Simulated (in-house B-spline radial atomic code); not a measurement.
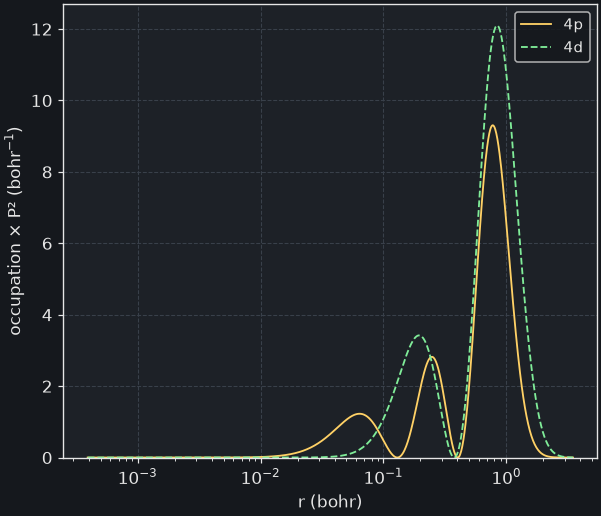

The Sb⁵⁺ ion in the configuration [Kr] 4d10. Level of theory: non-relativistic SCAN, spin-polarised, spherical fractional occupations, point nucleus, basis-set limit. Computed with an in-house B-spline radial code.

The plot shows the radial probability densities P² of 4d and 4p, each times its occupation.

Read the plot.

Answer. 4p: outer maximum at 0.775 bohr, ⟨r⟩ = 0.862 bohr, 2 nodes, eigenvalue −158.0 eV; 4d: outer maximum at 0.840 bohr, ⟨r⟩ = 0.994 bohr, 1 node, eigenvalue −91.2 eV.

Timing: the calculation behind this took 0.27 s (wall time) on one thread (processor not recorded).
